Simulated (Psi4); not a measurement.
# Run report: CH4Se, property calculation

CH4Se, SMILES C[SeH], computed with PBE/def2-TZVPD, RKS (Psi4 1.11).

The geometry comes from this level: PBE0-D4/def2-TZVP.

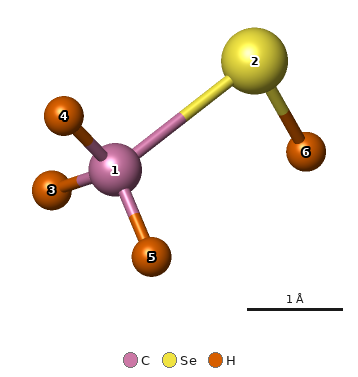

Fig. 1: The structure (ball-and-stick view, seen at a tilt; atoms are numbered from 1 in the order of the input).

### Input (calc.py)
```python
import psi4

psi4.set_memory('1600 MB')
psi4.set_num_threads(1)
psi4.core.set_output_file('output.dat', False)

geom = psi4.geometry("""
0 1
C     -0.134400    -0.353500    -0.393800
Se     0.854300     0.256800     1.170700
H     -1.197900    -0.413200    -0.174800
H      0.243900    -1.350000    -0.617200
H      0.051300     0.300400    -1.242700
H      0.182800     1.559600     1.257800
symmetry c1
""")

psi4.set_options(dict(reference='rks', puream=True, scf_type='pk', dft_radial_points=250, dft_spherical_points=1202))

E, wfn = psi4.energy('pbe/def2-TZVPD', molecule=geom, return_wfn=True)
psi4.oeprop(wfn, 'DIPOLE', 'QUADRUPOLE', 'MULLIKEN_CHARGES', 'LOWDIN_CHARGES', title='PBE')
print(f'total energy {E:.8f} hartree = {E * 27.211386:.5f} eV')
for k, v in sorted(psi4.core.scalar_variables().items()):
    print(f'{k:45s} {v:18.10f}')
```

Machine: 1 thread of INTEL XEON PLATINUM @ 2.30GHz (Emerald Rapids), 24 GiB of memory available, shared host.

Command:
```bash
python calc.py
```

### What the program printed
```
=> Loading Basis Set <=

    Name: DEF2-TZVPD
    Role: ORBITAL
    Keyword: BASIS

         ---------------------------------------------------------
                                   SCF
                              RKS Reference
                        1 Threads,   1525 MiB Core
         ---------------------------------------------------------

  ==> Geometry <==

    Molecular point group: c1
    Full point group: C1

    Geometry (in Angstrom), charge = 0, multiplicity = 1:

       Center              X                  Y                   Z               Mass
    ------------   -----------------  -----------------  -----------------  -----------------
         C           -0.821589662126    -0.524198197542    -1.311483080591    12.000000000000
         SE           0.167110337874     0.086101802458     0.253016919409    79.916521800000
         H           -1.885089662126    -0.583898197542    -1.092483080591     1.007825032230
         H           -0.443289662126    -1.520698197542    -1.534883080591     1.007825032230
         H           -0.635889662126     0.129701802458    -2.160383080591     1.007825032230
         H           -0.504389662126     1.388901802458     0.340116919409     1.007825032230

  Running in c1 symmetry.

  Rotational constants: A =      3.17116  B =      0.31360  C =      0.30191 [cm^-1]
  Rotational constants: A =  95068.88245  B =   9401.43587  C =   9051.10250 [MHz]
  Nuclear repulsion =  100.472744601353170

  Charge       = 0
  Multiplicity = 1
  Electrons    = 44
  Nalpha       = 22
  Nbeta        = 22

  ==> Algorithm <==

  SCF Algorithm Type is PK.
  DIIS enabled.
  MOM disabled.
  Fractional occupation disabled.
  Guess Type is SAD.
  Energy threshold   = 1.00e-06
  Density threshold  = 1.00e-06
  Integral threshold = 1.00e-12

  ==> Primary Basis <==

  Basis Set: DEF2-TZVPD
    Blend: DEF2-TZVPD
    Number of shells: 52
    Number of basis functions: 130
    Number of Cartesian functions: 144
    Spherical Harmonics?: true
    Max angular momentum: 3

  ==> DFT Potential <==

   => LibXC <=

    Version 7.1.2

   => Composite Functional: PBE <=

    PBE GGA Exchange-Correlation Functional

    Deriv               =              1
    GGA                 =           TRUE
    Meta                =          FALSE

    Exchange Hybrid     =          FALSE
    MP2 Hybrid          =          FALSE

   => Exchange Functionals <=

    1.0000     XC_GGA_X_PBE

   => Correlation Functionals <=

    1.0000     XC_GGA_C_PBE

   => LibXC Density Thresholds  <==

    XC_GGA_C_PBE:  1.00E-12
    XC_GGA_X_PBE:  1.00E-15

   => Molecular Quadrature <=

    Radial Scheme          =       TREUTLER
    Pruning Scheme         =           NONE
    Nuclear Scheme         =       TREUTLER

    Blocking Scheme        =         OCTREE
    BS radius alpha        =              1
    Pruning alpha          =              1
    Radial Points          =            250
    Spherical Points       =           1202
    Total Points           =        1721823
    Total Blocks           =          11237
    Max Points             =            256
    Max Functions          =            129
    Weights Tolerance      =       1.00E-15

  ==> Integral Setup <==

  Using in-core PK algorithm.
   Calculation information:
      Number of atoms:                   6
      Number of AO shells:              52
      Number of primitives:             92
      Number of atomic orbitals:       144
      Number of basis functions:       130

      Integral cutoff                 1.00e-12
      Number of threads:                 1

  Performing in-core PK
  Using 72513740 doubles for integral storage.
  We computed 924452 shell quartets total.
  Whereas there are 950131 unique shell quartets.

  ==> DiskJK: Disk-Based J/K Matrices <==

    J tasked:                  Yes
    K tasked:                   No
    wK tasked:                  No
    Memory [MiB]:             1029
    Schwarz Cutoff:          1E-12

  Cached 2.0% of DFT collocation blocks in 0.115 [GiB].

  Minimum eigenvalue in the overlap matrix is 3.5562215510E-05.
  Reciprocal condition number of the overlap matrix is 3.8305499195E-06.
    Using symmetric orthogonalization.

  ==> Pre-Iterations <==

  SCF Guess: Superposition of Atomic Densities via on-the-fly atomic UHF (no occupation information).

   -------------------------
    Irrep   Nso     Nmo
   -------------------------
     A        130     130
   -------------------------
    Total     130     130
   -------------------------

  ==> Iterations <==

                        Total Energy        Delta E     RMS |[F,P]|

   @RKS iter SAD: -2439.04605009115357   -2.43905e+03   0.00000e+00
   @RKS iter   1: -2440.66131608673322   -1.61527e+00   1.76863e-02 ADIIS/DIIS
   @RKS iter   2: -2439.61515571859582    1.04616e+00   2.38465e-02 ADIIS/DIIS
   @RKS iter   3: -2441.62620662138670   -2.01105e+00   1.82843e-03 ADIIS/DIIS
   @RKS iter   4: -2441.62317056479742    3.03606e-03   1.70933e-03 ADIIS/DIIS
   @RKS iter   5: -2441.65168312942387   -2.85126e-02   3.59285e-04 ADIIS/DIIS
   @RKS iter   6: -2441.65283012515874   -1.14700e-03   6.91743e-05 DIIS
   @RKS iter   7: -2441.65287351263214   -4.33875e-05   2.44185e-05 DIIS
   @RKS iter   8: -2441.65288058428541   -7.07165e-06   1.73856e-06 DIIS
   @RKS iter   9: -2441.65288061332876   -2.90433e-08   5.39430e-07 DIIS
  Energy and wave function converged.

  ==> Post-Iterations <==

   Electrons on quadrature grid:
      Ntotal   =   43.9999999796 ; deviation = -2.043e-08

    Orbital Energies [Eh]
    ---------------------

    Doubly Occupied:

       1A   -452.096641     2A    -57.407818     3A    -51.557116
       4A    -51.555882     5A    -51.552974     6A     -9.909811
       7A     -7.538519     8A     -5.530854     9A     -5.526978
      10A     -5.517783    11A     -1.970235    12A     -1.969841
      13A     -1.962553    14A     -1.959668    15A     -1.958296
      16A     -0.692192    17A     -0.579539    18A     -0.396090
      19A     -0.383716    20A     -0.341020    21A     -0.293453
      22A     -0.197124

    Virtual:

      23A     -0.037032    24A     -0.016652    25A      0.017238
      26A      0.022902    27A      0.025752    28A      0.048665
      29A      0.064252    30A      0.066874    31A      0.085677
      32A      0.092797    33A      0.092830    34A      0.126087
      35A      0.132175    36A      0.147815    37A      0.161161
      38A      0.174599    39A      0.181919    40A      0.197031
      41A      0.215537    42A      0.232632    43A      0.243896
      44A      0.246993    45A      0.256120    46A      0.260761
      47A      0.272443    48A      0.293767    49A      0.302306
      50A      0.311052    51A      0.314005    52A      0.322122
      53A      0.332647    54A      0.380893    55A      0.385654
      56A      0.396552    57A      0.411933    58A      0.418066
      59A      0.441234    60A      0.451035    61A      0.451898
      62A      0.480941    63A      0.556229    64A      0.588890
      65A      0.598815    66A      0.608355    67A      0.629044
      68A      0.661006    69A      0.670672    70A      0.672845
      71A      0.822010    72A      0.824267    73A      0.952434
      74A      0.980807    75A      0.998228    76A      1.054248
      77A      1.186765    78A      1.232529    79A      1.248755
      80A      1.255969    81A      1.269272    82A      1.289677
      83A      1.337847    84A      1.383779    85A      1.400557
      86A      1.440618    87A      1.503780    88A      1.522560
      89A      1.525080    90A      1.531278    91A      1.605883
      92A      1.684009    93A      1.695571    94A      1.704721
      95A      1.757331    96A      1.868934    97A      1.889315
      98A      1.898060    99A      2.015607   100A      2.081626
     101A      2.109994   102A      2.302366   103A      2.306354
     104A      2.376635   105A      2.394965   106A      2.515721
     107A      2.583246   108A      2.594321   109A      2.633214
     110A      2.776596   111A      2.869339   112A      3.055341
     113A      3.060172   114A      3.197145   115A      3.205585
     116A      3.259184   117A      3.277961   118A      3.459633
     119A      3.477330   120A      3.509074   121A      3.565739
     122A      3.588695   123A      3.702772   124A      3.735587
     125A      4.119134   126A      4.212684   127A      4.229207
     128A      4.474919   129A      6.846968   130A     22.022233

    Final Occupation by Irrep:
              A
    DOCC [    22 ]
    NA   [    22 ]
    NB   [    22 ]

  @RKS Final Energy: -2441.65288061332876

   => Energetics <=

    Nuclear Repulsion Energy =            100.4727446013531704
    One-Electron Energy =               -3596.9732451893842153
    Two-Electron Energy =                1148.4548174558976825
    DFT Exchange-Correlation Energy =     -93.6071974811953140
    Empirical Dispersion Energy =           0.0000000000000000
    VV10 Nonlocal Energy =                  0.0000000000000000
    Total Energy =                      -2441.6528806133287617

Computation Completed

Properties will be evaluated at   0.000000,   0.000000,   0.000000 [a0]

Properties computed using the SCF density matrix

 Multipole Moments:

 ------------------------------------------------------------------------------------
     Multipole            Electronic (a.u.)      Nuclear  (a.u.)        Total (a.u.)
 ------------------------------------------------------------------------------------

 L = 1.  Multiply by 2.5417464519 to convert [e a0] to [Debye]
 Dipole X            :          4.7820644           -5.1333373           -0.3512730
 Dipole Y            :          1.5033804           -1.5188120           -0.0154316
 Dipole Z            :          6.5973649           -7.0183588           -0.4209939
 Magnitude           :                                                    0.5485132

 ------------------------------------------------------------------------------------

	total time  =         55 seconds =       0.92 minutes

Properties will be evaluated at   0.000000,   0.000000,   0.000000 [a0]

Properties computed using the PBE density matrix

 Multipole Moments:

 ------------------------------------------------------------------------------------
     Multipole            Electronic (a.u.)      Nuclear  (a.u.)        Total (a.u.)
 ------------------------------------------------------------------------------------

 L = 1.  Multiply by 2.5417464519 to convert [e a0] to [Debye]
 Dipole X            :          4.7820644           -5.1333373           -0.3512730
 Dipole Y            :          1.5033804           -1.5188120           -0.0154316
 Dipole Z            :          6.5973649           -7.0183588           -0.4209939
 Magnitude           :                                                    0.5485132

 L = 2.  Multiply by 1.3450342976 to convert [e a0^2] to [Debye ang]
 Quadrupole XX       :        -53.5559932           33.5978999          -19.9580933
 Quadrupole XY       :        -15.1333170           14.5165587           -0.6167583
 Quadrupole XZ       :        -41.2907032           42.2979240            1.0072208
 Quadrupole YY       :        -41.7004993           23.2122538          -18.4882455
 Quadrupole YZ       :        -27.5984965           28.6747074            1.0762109
 Quadrupole ZZ       :        -93.6560814           74.3811531          -19.2749283
 Traceless XX        :          9.4148647          -10.1325357           -0.7176710
 Traceless YY        :         21.2703587          -20.5181818            0.7521769
 Traceless ZZ        :        -30.6852234           30.6507175           -0.0345059

 ------------------------------------------------------------------------------------
  Mulliken Charges: (a.u.)
   Center  Symbol    Alpha    Beta     Spin     Total
       1     C     3.29254  3.29254  0.00000 -0.58508
       2    SE    17.08987 17.08987  0.00000 -0.17974
       3     H     0.38682  0.38682  0.00000  0.22636
       4     H     0.40447  0.40447  0.00000  0.19106
       5     H     0.38681  0.38681  0.00000  0.22637
       6     H     0.43949  0.43949  0.00000  0.12102

   Total alpha = 22.00000, Total beta = 22.00000, Total charge =  0.00000

  Lowdin Charges: (a.u.)
   Center  Symbol    Alpha    Beta     Spin     Total
       1     C     3.25564  3.25564  0.00000 -0.51128
       2    SE    16.66992 16.66992  0.00000  0.66015
       3     H     0.49393  0.49393  0.00000  0.01215
       4     H     0.49521  0.49521  0.00000  0.00957
       5     H     0.49391  0.49391  0.00000  0.01218
       6     H     0.59138  0.59138  0.00000 -0.18277

  Total alpha = 22.00000, Total beta = 22.00000, Total charge =  0.00000
```

### Standard output
```
total energy -2441.65288061 hartree = -66440.75901 eV
CURRENT ENERGY                                  -2441.6528806133
CURRENT REFERENCE ENERGY                        -2441.6528806133
DD SOLVATION ENERGY                                 0.0000000000
DFT FUNCTIONAL TOTAL ENERGY                     -2441.6528806133
DFT TOTAL ENERGY                                -2441.6528806133
DFT VV10 ENERGY                                     0.0000000000
DFT XC ENERGY                                     -93.6071974812
GRID ELECTRONS ALPHA                               21.9999999898
GRID ELECTRONS BETA                                21.9999999898
GRID ELECTRONS TOTAL                               43.9999999796
NUCLEAR REPULSION ENERGY                          100.4727446014
ONE-ELECTRON ENERGY                             -3596.9732451894
PCM POLARIZATION ENERGY                             0.0000000000
PE ENERGY                                           0.0000000000
SCF ITERATION ENERGY                            -2441.6528806133
SCF ITERATIONS                                      9.0000000000
SCF TOTAL ENERGY                                -2441.6528806133
TWO-ELECTRON ENERGY                              1148.4548174559
XC GRID RADIAL POINTS                             250.0000000000
XC GRID SPHERICAL POINTS                         1202.0000000000
XC GRID TOTAL POINTS                          1721823.0000000000
```

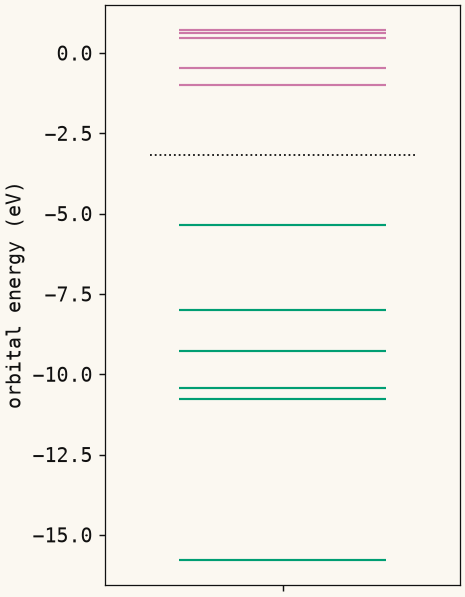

Fig. 2: Orbital energies near the frontier; the dotted line parts filled from empty levels, and levels within 0.02 eV of each other stand side by side. Highest filled −5.36 eV, lowest empty −1.01 eV, 4.35 eV apart.

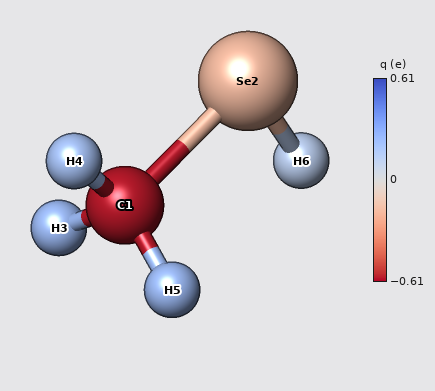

Fig. 3: Mulliken charges, as the colour of each atom (ball-and-stick view, seen at an oblique angle; atoms are numbered from 1 in the order of the input). By element: C −0.59, Se −0.18 and H +0.12 to +0.23 e.

### Key numbers

```json
{"quantity": "outcome", "value": "converged"}
{"quantity": "total energy", "value": "−2441.652881 hartree"}
{"quantity": "basis functions", "value": "130"}
{"quantity": "HOMO", "value": "−5.36 eV"}
{"quantity": "LUMO", "value": "−1.01 eV"}
{"quantity": "dipole moment", "value": "1.39 D"}
{"quantity": "wall time", "value": "56 s"}
{"quantity": "peak memory", "value": "1.1 GiB"}
```
